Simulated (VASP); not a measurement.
# InSb (F-43m) under biaxial strain in the (001) plane

How do the elastic response and the band edges of InSb follow biaxial strain in the (001) plane?

Method: PBEsol; plane waves and PAW (In_d, Sb), in the first sound run; inputs show where later runs differ, in VASP 6.6.1.

## Step 1: Set-up

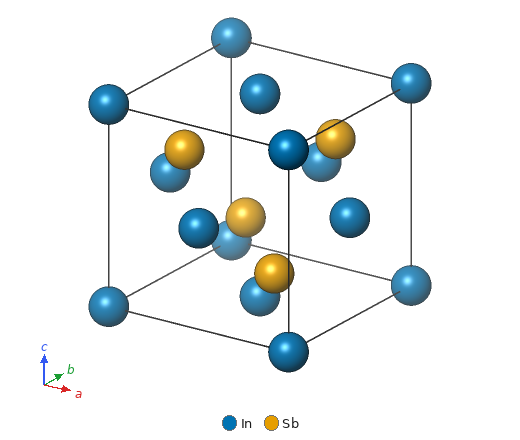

The starting structure, seen from a free direction (indium blue, antimony orange). This picture shows the conventional cell, with its axes. Some periodic images of atoms are drawn too.

## Step 2: Relax the crystal, PBEsol

The series starts from the cell that this level prefers, so that zero strain is near zero stress.

This step took 2 runs in a row; the last is shown.

Level: PBEsol; plane waves and PAW (In_d, Sb).

File INCAR:

```
SYSTEM = InSb
PREC = Accurate
ENCUT = 450
EDIFF = 1E-07
NELM = 120
ISMEAR = 0
SIGMA = 0.02
LREAL = .FALSE.
ALGO = Normal
GGA = PS
NBANDS = 15
LASPH = .TRUE.
LORBIT = 11
LWAVE = .FALSE.
LCHARG = .FALSE.
KPAR = 8
IBRION = 2
NSW = 40
ISIF = 3
EDIFFG = -0.005
POTIM = 0.4
```

File POSCAR:

```
InSb
1.0
    0.0000000000      3.2608859933      3.2608859933
    3.2608859933      0.0000000000      3.2608859933
    3.2608859933      3.2608859933      0.0000000000
In Sb
1 1
Direct
    0.0000000000      0.0000000000      0.0000000000
    0.2500000000      0.2500000000      0.2500000000
```

File KPOINTS:

```
Automatic mesh
0
Gamma
8 8 8
0 0 0
```

The projector-augmented-wave data sets are In_d and Sb (PBE family, release 64).

Run with:

```sh
mpirun -np 8 vasp_std
```

What it wrote:

```text
[banner, memory and clock lines left out]
running    8 mpi-ranks, on    1 nodes
[...]
|                                                                             |
|           W    W    AA    RRRRR   N    N  II  N    N   GGGG   !!!           |
|           W    W   A  A   R    R  NN   N  II  NN   N  G    G  !!!           |
|           W    W  A    A  R    R  N N  N  II  N N  N  G       !!!           |
|           W WW W  AAAAAA  RRRRR   N  N N  II  N  N N  G  GGG   !            |
|           WW  WW  A    A  R   R   N   NN  II  N   NN  G    G                |
|           W    W  A    A  R    R  N    N  II  N    N   GGGG   !!!           |
|                                                                             |
|     For optimal performance we recommend to set                             |
|       NCORE = 2 up to number-of-cores-per-socket                            |
|     NCORE specifies how many cores store one orbital (NPAR=cpu/NCORE).      |
|     This setting can greatly improve the performance of VASP for DFT.       |
[...]
|     You enforced a specific xc type in the INCAR file but a different       |
|     [... a line on the potential file left out ...]
|     I HOPE YOU KNOW WHAT YOU ARE DOING!                                     |
|                                                                             |

 LDA part: xc-table for (Slater+PW92), standard interpolation
 POSCAR, INCAR and KPOINTS ok, starting setup
[...]
entering main loop
       N       E                     dE             d eps       ncg     rms          rms(c)
DAV:   1     0.109302008114E+03    0.10930E+03   -0.73916E+03   870   0.106E+03
DAV:   2    -0.525982122204E+00   -0.10983E+03   -0.10683E+03   919   0.277E+02
DAV:   3    -0.763874222155E+01   -0.71128E+01   -0.70817E+01  1108   0.755E+01
DAV:   4    -0.782722606828E+01   -0.18848E+00   -0.18838E+00  1080   0.143E+01
[...]
DAV:  11    -0.769585218206E+01   -0.21064E-04   -0.36290E-05   975   0.516E-02    0.226E-02
DAV:  12    -0.769585279602E+01   -0.61396E-06   -0.13049E-06  1070   0.963E-03    0.597E-03
DAV:  13    -0.769585275105E+01    0.44964E-07   -0.60730E-07  1024   0.604E-03
   1 F= -.76958528E+01 E0= -.76958226E+01  d E =-.769585E+01
[...]
reached required accuracy - stopping structural energy minimisation
```

The job ended after 3.8 s (8 MPI ranks of Intel Xeon 6975P-C (Granite Rapids), shared host; peak memory 1.5 GiB; 25 s of CPU time).

Lines that name or quote the potential files are left out of all logs, and their timing lines are given in words.

OUTCAR, selected parts (step 2):

```text
  Total       -0.0015933     -0.0015933     -0.0015933     -0.0000000      0.0000000      0.0000000
  in kB       -0.0368100     -0.0368100     -0.0368100     -0.0000000      0.0000000      0.0000000
  external PRESSURE =      -0.0368100 kB  Pullay stress =       0.0000000 kB

 POSITION                                       TOTAL-FORCE (eV/Angst)
 -----------------------------------------------------------------------------------
      0.00000      0.00000      0.00000         0.000000      0.000000      0.000000
      1.63044      1.63044      1.63044        -0.000000     -0.000000     -0.000000
 -----------------------------------------------------------------------------------
    total drift:                               -0.000000     -0.000000     -0.000000

  FREE ENERGIE OF THE ION-ELECTRON SYSTEM (eV)
  ---------------------------------------------------
  free  energy   TOTEN  =        -7.6958527511 eV

  energy  without entropy=       -7.6957924923  energy(sigma->0) =       -7.69582262

 reached required accuracy - stopping structural energy minimisation

[... 3 further parts left out ...]
[key lines of the parts left out:]
E-fermi :   4.7638
```

This run gave:

```
energy(sigma→0) of the program : -7.6958 eV
stress, compression positive   : xx, yy, zz 0.00, 0.00, 0.00 GPa
volume                         : 69.348 Å³
ionic steps                    : 1
```

## Step 3: Strain along the normal, PBEsol

One member in full: the plane is strained by -1.5 %, and the strain along the normal is moved by secant steps until the normal stress is under 0.012 GPa or five steps are spent; the atoms relax at each step.

This step took 2 runs, each at a new trial strain with the atoms of the one before; the last is shown.

Level: PBEsol; plane waves and PAW (In_d, Sb); cell typed or built by script.

INCAR, as its differences from that of step 2:

```diff
@@ -15,7 +15,7 @@
 LCHARG = .FALSE.
-KPAR = 8
-IBRION = 2
-NSW = 40
-ISIF = 3
-EDIFFG = -0.005
-POTIM = 0.4
+KPAR = 2
+IBRION = 1
+NSW = 25
+ISIF = 2
+EDIFFG = -0.004
+POTIM = 0.3
```

File POSCAR:

```
InSb
1.0
    0.0000000000      3.2119727030      3.3140349780
    3.2119727030      0.0000000000      3.3140349780
    3.2119727030      3.2119727030      0.0000000000
In Sb
1 1
Direct
    0.0000000000      0.0000000000      0.0000000000
    0.2500000000      0.2500000000      0.2500000000
```

KPOINTS is that of step 2.

Run with:

```sh
mpirun -np 2 vasp_std
```

What it wrote:

```text
[banner, memory and clock lines left out]
running    2 mpi-ranks, on    1 nodes
[...]
[... a notice as in an earlier step ...]

 LDA part: xc-table for (Slater+PW92), standard interpolation
 POSCAR, INCAR and KPOINTS ok, starting setup
[...]
entering main loop
       N       E                     dE             d eps       ncg     rms          rms(c)
DAV:   1     0.106399016060E+03    0.10640E+03   -0.73001E+03  1770   0.107E+03
DAV:   2    -0.105731686281E+01   -0.10746E+03   -0.10428E+03  1987   0.271E+02
DAV:   3    -0.764583568625E+01   -0.65885E+01   -0.65678E+01  2239   0.729E+01
DAV:   4    -0.782531946001E+01   -0.17948E+00   -0.17942E+00  2236   0.142E+01
[...]
DAV:  11    -0.769010279952E+01   -0.20438E-04   -0.34915E-05  2050   0.520E-02    0.221E-02
DAV:  12    -0.769010338084E+01   -0.58133E-06   -0.13143E-06  2229   0.104E-02    0.600E-03
DAV:  13    -0.769010330187E+01    0.78979E-07   -0.61527E-07  2127   0.631E-03
   1 F= -.76901033E+01 E0= -.76900813E+01  d E =-.769010E+01
 BRION: g(F)=  0.393E-48 g(S)=  0.000E+00
 reached required accuracy - stopping structural energy minimisation
```

Run time: 8.8 s. Hardware: 2 MPI ranks; peak memory 0.39 GiB; 17 s of CPU time.

From OUTCAR (step 3):

```text
  Total        0.3886217      0.3886217      0.0002021      0.0000000      0.0000000      0.0000000
  in kB        9.1055634      9.1055634      0.0047354      0.0000000      0.0000000      0.0000000
  external PRESSURE =       6.0719540 kB  Pullay stress =       0.0000000 kB

 POSITION                                       TOTAL-FORCE (eV/Angst)
 -----------------------------------------------------------------------------------
      0.00000      0.00000      0.00000         0.000000      0.000000      0.000000
      1.60599      1.60599      1.65702        -0.000000     -0.000000     -0.000000
 -----------------------------------------------------------------------------------
    total drift:                                0.000000      0.000000     -0.000000

  FREE ENERGIE OF THE ION-ELECTRON SYSTEM (eV)
  ---------------------------------------------------
  free  energy   TOTEN  =        -7.6901033019 eV

  energy  without entropy=       -7.6900592246  energy(sigma->0) =       -7.69008126

[... 1 part as in an earlier step ...]

[... 3 further parts left out ...]
[key lines of the parts left out:]
E-fermi :   4.9580
```

Numbers from this step:

* energy(sigma→0) of the program: -7.6901 eV
* stress, compression positive: xx, yy, zz 0.91, 0.91, 0.00 GPa
* ionic steps: 1

## Step 4: Band edges, TB-mBJ with spin-orbit coupling

Short lines in KPOINTS_OPT sample the zone centre along and across the axis, for masses, and the other valleys.

Level: TB-mBJ, spin-orbit coupling; plane waves and PAW (In_d, Sb); cell typed or built by script.

File INCAR:

```
SYSTEM = InSb
PREC = Accurate
ENCUT = 450
EDIFF = 1E-06
NELM = 150
ISMEAR = 0
SIGMA = 0.02
LREAL = .FALSE.
ALGO = Normal
METAGGA = MBJ
LASPH = .TRUE.
LNONCOLLINEAR = .TRUE.
MAGMOM = 0 0 0 0 0 0
NBANDS = 28
GGA_COMPAT = .FALSE.
LSORBIT = .TRUE.
LWAVE = .FALSE.
LCHARG = .FALSE.
KPAR = 2
```

POSCAR is that of step 3.

File KPOINTS:

```
Automatic mesh
0
Gamma
6 6 6
0 0 0
```

File KPOINTS_OPT:

```
Line mode
6
Line-mode
Reciprocal
  0.00000000   0.00000000   0.00000000
  0.02637225   0.02637225   0.00000000

  0.00000000   0.00000000   0.00000000
 -0.00000000  -0.02556007  -0.02556007

  0.31000000   0.31000000   0.00000000
  0.50000000   0.50000000   0.00000000

  0.00000000   0.31000000   0.31000000
  0.00000000   0.50000000   0.50000000

  0.45000000   0.45000000   0.45000000
  0.50000000   0.50000000   0.50000000

  0.45000000   0.00000000   0.00000000
  0.50000000   0.00000000   0.00000000

  0.42500000   0.42500000   0.00000000
  0.42500000   0.45056007   0.02556007

  0.50000000   0.50000000   0.50000000
  0.48192630   0.51807370   0.50000000
```

Run with:

```sh
mpirun -np 2 vasp_ncl
```

What it wrote:

```text
[banner, memory and clock lines left out]
running    2 mpi-ranks, on    1 nodes
[...]
[... a notice as in an earlier step ...]

 LDA part: xc-table for (None), standard interpolation
 POSCAR, INCAR and KPOINTS ok, starting setup
[...]
entering main loop
       N       E                     dE             d eps       ncg     rms          rms(c)
DAV:   1     0.732780470510E+03    0.73278E+03   -0.70436E+03  2296   0.116E+03
DAV:   2     0.600051215297E+03   -0.13273E+03   -0.12853E+03  2348   0.312E+02
DAV:   3     0.588227908892E+03   -0.11823E+02   -0.11648E+02  2920   0.112E+02
DAV:   4     0.587768926945E+03   -0.45898E+00   -0.45784E+00  2860   0.239E+01
[...]
DAV:  27     0.589387584862E+03   -0.12835E-04   -0.55724E-09  1172   0.686E-04    0.379E-04
DAV:  28     0.589387565034E+03   -0.19828E-04   -0.43834E-09  1172   0.555E-04    0.413E-04
DAV:  29     0.589387565989E+03    0.95479E-06   -0.32335E-09  1172   0.520E-04
   1 F= 0.58938757E+03 E0= 0.58938757E+03  d E =-.151863E-11  mag=    -0.0000     0.0000    -0.0000
 Start KPOINTS_OPT (optional k-point list driver)
k-point batch [1-41\48]
       N       E                     dE             ncg
DAV:   1     0.224611837361E+04   -0.10486E+05     2296
DAV:   2    -0.314211849769E+04   -0.53882E+04     2396
DAV:   3    -0.369823021599E+04   -0.55611E+03     2852
DAV:   4    -0.372240906962E+04   -0.24179E+02     2868
[...]
DAV:   8    -0.372438452315E+04   -0.29184E-04     3444
DAV:   9    -0.372438452450E+04   -0.13590E-05     2024
DAV:  10    -0.372438452471E+04   -0.20486E-06     1620
k-point batch [42-48\48]
       N       E                     dE             ncg
DAV:   1     0.127097629641E+05   -0.25833E+04      392
DAV:   2     0.117932350816E+05   -0.91653E+03      404
DAV:   3     0.116993015197E+05   -0.93934E+02      484
DAV:   4     0.116953888686E+05   -0.39127E+01      488
DAV:   5     0.116950780453E+05   -0.31082E+00      736
DAV:   6     0.116950736545E+05   -0.43908E-02      556
DAV:   7     0.116950735584E+05   -0.96020E-04      680
DAV:   8     0.116950735540E+05   -0.44918E-05      572
DAV:   9     0.116950735539E+05   -0.10675E-06      304
```

The job ended after 2 min (2 MPI ranks; peak memory 0.83 GiB; 4 min of CPU time).

Parts of OUTCAR (step 4):

```text
  LATTYP: Found a body centered tetragonal cell.
 ALAT       =     4.5424153586
 C/A-ratio  =     1.4591510095

 Subroutine GETGRP returns: Found  8 space group operations
 (whereof  8 operations were pure point group operations)

The static configuration has the point symmetry D_2d.

 Found     41 irreducible k-points:

   k-points           NKPTS =     41   k-points in BZ     NKDIM =     41   number of bands    NBANDS=     28

   dimension x,y,z NGX =    32 NGY =   32 NGZ =   32
   dimension x,y,z NGXF=    64 NGYF=   64 NGZF=   64

   ENCUT  =  450.0 eV  33.07 Ry    5.75 a.u.   7.98  7.98  7.86*2*pi/ulx,y,z

   NELECT =      18.0000    total number of electrons

 E-fermi :   5.3848

 k-point     1 :       0.0000    0.0000    0.0000
  band No.  band energies     occupation
    ...
     14       4.5177      1.00000
     15       5.1774      1.00000
     16       5.1774      1.00000
     17       5.2791      1.00000
     18       5.2791      1.00000
     19       5.4681      0.00000
     20       5.4681      0.00000
     21       8.0167      0.00000
     22       8.0167      0.00000
     23       8.3750      0.00000
    ...

 k-point     2 :       0.1667    0.0000    0.0000
  band No.  band energies     occupation
    ...
     14       2.7900      1.00000
     15       4.4535      1.00000
     16       4.4624      1.00000
     17       4.9188      1.00000
     18       4.9263      1.00000
     19       6.4461      0.00000
     20       6.4502      0.00000
     21       8.5548      0.00000
     22       8.5803      0.00000
     23       8.8037      0.00000
    ...

  Total      -45.9663414    -45.9663414    -46.6354962      0.0000000     -0.0000000      0.0000000
  in kB    -1077.0100240  -1077.0100240  -1092.6885928      0.0000000     -0.0000000      0.0000000
  external PRESSURE =   -1082.2362136 kB  Pullay stress =       0.0000000 kB

 POSITION                                       TOTAL-FORCE (eV/Angst)
 -----------------------------------------------------------------------------------
      0.00000      0.00000      0.00000        -0.000000     -0.000000     -0.000000
      1.60599      1.60599      1.65702         0.000000      0.000000      0.000000
 -----------------------------------------------------------------------------------
    total drift:                                0.000000      0.000000     -0.000000

  FREE ENERGIE OF THE ION-ELECTRON SYSTEM (eV)
  ---------------------------------------------------
  free  energy   TOTEN  =       589.3875659887 eV

  energy  without entropy=      589.3875659887  energy(sigma->0) =      589.38756599

 Spin-Orbit-Coupling matrix elements
 Ion:    1  E_soc:     -0.0697267
 Ion:    2  E_soc:     -0.1232399

[... 1 part as in an earlier step ...]

[... 7 further parts left out ...]
```

(Part 1 of 2 ends here.)

[Lines on the potential files, build, host, timing and source positions are cut from VASP's logs without a mark.]

[Logs are printed without paths, hosts, clocks, repeated set-up lines and the standing remarks that a program may print on its own settings, such as how far it seeks lower states.]

[Hosts, paths, dates, database ids (printed as entryN), source tags and the programs' standing remarks are cut or masked in the printed files.]

[In band tables of VASP the shares of atoms and orbitals are scaled to a sum of 1 inside the atoms' spheres.]
